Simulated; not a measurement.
# Ligand exchange: C2H3ClO + GeH2(GeH3)(OH) → C2H4O2 + GeH2(GeH3)Cl

Species: C2H3ClO (acetyl chloride) `CC(=O)Cl`, singlet; GeH2(GeH3)(OH), singlet; C2H4O2 (acetic acid) `CC(=O)O`, singlet; GeH2(GeH3)Cl, singlet. The partners trade Cl for OH: C–Cl and Ge–OH bonds give way to C–OH and Ge–Cl.

Shapes, held fixed at every level: PBE0-D4/def2-TZVP. Flexible molecules stand in one conformer, not always the lowest. Programs: an electronic-structure code. The zero-point and thermal change to 298 K, harmonic and unscaled (PBE0-D4/def2-TZVP), is +5.4 kJ/mol.

| level | kind | ΔH(298 K) (kJ/mol) | less CCSD(T)/def2-TZVPP | core time (sum over the molecules) |
| --- | --- | --- | --- | --- |
| r2SCAN-D4/def2-TZVPP | meta-GGA | -89.2 | +1.1 | 48 s |
| B3LYP-D4/def2-TZVPP | global hybrid | -90.1 | +0.2 | 43 s |
| BHLYP-D4/def2-TZVPP | global hybrid | -103.6 | -13.3 | 31 s |
| r2SCAN0-D4/def2-TZVPP | global hybrid | -99.3 | -9.0 | 52 s |
| B2PLYP/def2-TZVPP | double hybrid | -89.3 | +1.0 | 48 s |
| MP2/def2-TZVPP | perturbation theory | -87.6 | +2.7 | – |
| CCSD(T)/def2-SVP | coupled cluster or CI | -104.4 | -14.1 | 55 s |
| CCSD(T)/def2-TZVPP | coupled cluster or CI | -90.3 | 0.0 | 17 min |

The highest level, CCSD(T)/def2-TZVPP, gives ΔH(298 K) = -90.3 kJ/mol; the levels span -104.4 to -87.6. The column of differences is taken from that level and isn't an error. No measured value is set beside it here. Relativity is left out for Ge unless named. Correlated rows may include outer-core shells of Ge, which these sets cover unevenly. Core time is wall time times threads, on shared x86 and Arm servers, and rough.

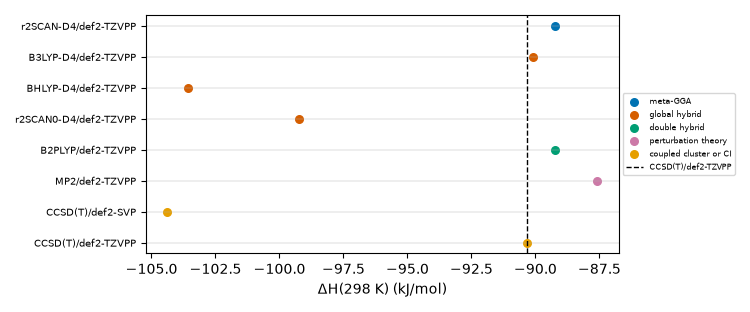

The values of the table, level by level.

Run times: 32 timed runs behind this (inputs of 7 to 9 atoms) needed 1.1 s to 2.1 min of wall time each (median 4.2 s), on 2 to 4 threads of Arm Neoverse V1 (where recorded). Among them: BHLYP-D4/def2-TZVPP single point (4 runs), 1.1 to 3.1 s each; PBE0-D4/def2-TZVP vibrational analysis (4 runs), 40 s to 1.8 min each. The times give a sense of scale, and aren't a controlled comparison. Some hosts were shared with other jobs. The program was a development build.
